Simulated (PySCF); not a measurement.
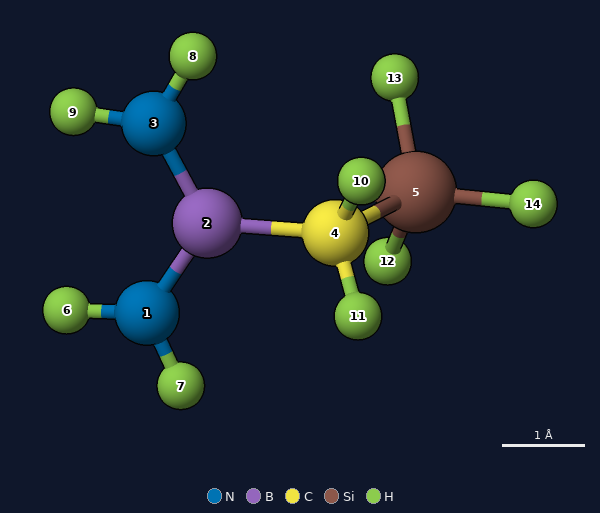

Fig. 1: The structure (ball-and-stick view, seen at a tilt; atoms are numbered from 1 in the order of the input). Bond lengths as drawn: B–C 1.59 Å, B–N 1.41 Å, C–H 1.09 Å, C–Si 1.90 Å, H–N 1.00 Å and H–Si 1.47 Å.

CH9BN2Si: excited-state calculation

CH9BN2Si, SMILES NB(N)C[SiH3], computed with TDDFT PBE0/pcSseg-0, vertical, gas phase, core orbitals frozen in the response (PySCF 2.14.0).

The run did not end well. The geometry comes from this level: GFN2-xTB.

## The input
```
{"job": {"kind": "uv", "xc": "PBE0", "basis": "pcSseg-0", "nstates": 1, "ntriplets": 2, "tda": false, "max_iter": 3, "scf": {"diis": false, "max_cycle": 81}}, "charge": 0, "multiplicity": 1}
N     -1.666062    -0.979360    -0.304223
B     -0.875996     0.083300     0.165824
N     -1.321911     1.404752    -0.006228
C      0.524734    -0.200153     0.857427
Si     1.952871    -0.189400    -0.389200
H     -2.542434    -0.852435    -0.778342
H     -1.396286    -1.941794    -0.223497
H     -0.790541     2.203397     0.286320
H     -2.186679     1.647952    -0.455419
H      0.733939     0.549235     1.621996
H      0.518714    -1.164173     1.367651
H      1.758817    -1.210180    -1.426046
H      2.071936     1.120252    -1.041797
H      3.218218    -0.471866     0.303367
```

The first line tells a small driver script what to run in PySCF; the rest is the geometry in Å.

Run as:
```bash
OMP_NUM_THREADS=1 python <driver script> task.json out
```

## Output
```
final grid: 104680 points
cycle   1  E = -466.3237603208  dE =  2.498e-01  |g| = 4.795e-01  |ddm| = 3.392e+00
cycle   2  E = -466.3147638216  dE =  8.996e-03  |g| = 5.273e-01  |ddm| = 9.842e-01
cycle   3  E = -466.2938000964  dE =  2.096e-02  |g| = 6.286e-01  |ddm| = 1.046e+00
cycle   4  E = -466.2618084420  dE =  3.199e-02  |g| = 7.124e-01  |ddm| = 1.212e+00
cycle   5  E = -466.2163721971  dE =  4.544e-02  |g| = 8.777e-01  |ddm| = 1.380e+00
cycle   6  E = -466.1539686913  dE =  6.240e-02  |g| = 9.804e-01  |ddm| = 1.636e+00
cycle   7  E = -466.0639398390  dE =  9.003e-02  |g| = 1.232e+00  |ddm| = 1.870e+00
cycle   8  E = -465.9458064156  dE =  1.181e-01  |g| = 1.344e+00  |ddm| = 2.240e+00
cycle   9  E = -465.7734479863  dE =  1.724e-01  |g| = 1.724e+00  |ddm| = 2.538e+00
cycle  10  E = -465.5553028603  dE =  2.181e-01  |g| = 1.817e+00  |ddm| = 3.065e+00
[... 61 cycles left out ...]
cycle  72  E = -356.8447865301  dE = -8.042e+01  |g| = 4.524e+00  |ddm| = 9.520e+01
cycle  73  E = -276.4297530466  dE =  8.042e+01  |g| = 7.585e+00  |ddm| = 9.520e+01
cycle  74  E = -356.8447865301  dE = -8.042e+01  |g| = 4.524e+00  |ddm| = 9.520e+01
cycle  75  E = -276.4297530466  dE =  8.042e+01  |g| = 7.585e+00  |ddm| = 9.520e+01
cycle  76  E = -356.8447865301  dE = -8.042e+01  |g| = 4.524e+00  |ddm| = 9.520e+01
cycle  77  E = -276.4297530466  dE =  8.042e+01  |g| = 7.585e+00  |ddm| = 9.520e+01
cycle  78  E = -356.8447865301  dE = -8.042e+01  |g| = 4.524e+00  |ddm| = 9.520e+01
cycle  79  E = -276.4297530466  dE =  8.042e+01  |g| = 7.585e+00  |ddm| = 9.520e+01
cycle  80  E = -356.8447865301  dE = -8.042e+01  |g| = 4.524e+00  |ddm| = 9.520e+01
cycle  81  E = -276.4297530466  dE =  8.042e+01  |g| = 7.585e+00  |ddm| = 9.520e+01
SCF not converged, last energy = -276.4297530466
```

## What the run reported

| quantity | value |
| --- | --- |
| outcome | not converged |
| total energy | −276.429753 hartree |
| HOMO | −70.51 eV |
| LUMO | −68.16 eV |
| dipole moment | 319.52 D |
| hardware | 1 CPU thread, shared host |
| wall time | 15 s |
| peak memory | 0.44 GiB |

## Diagnosis

Some settings of this run were drawn to be unusual or wrong. The run did not converge. At least one of its steps failed, so the values that rest on that step are not results.

Hardware: one thread of Arm Neoverse V1. The machine was shared with other jobs.
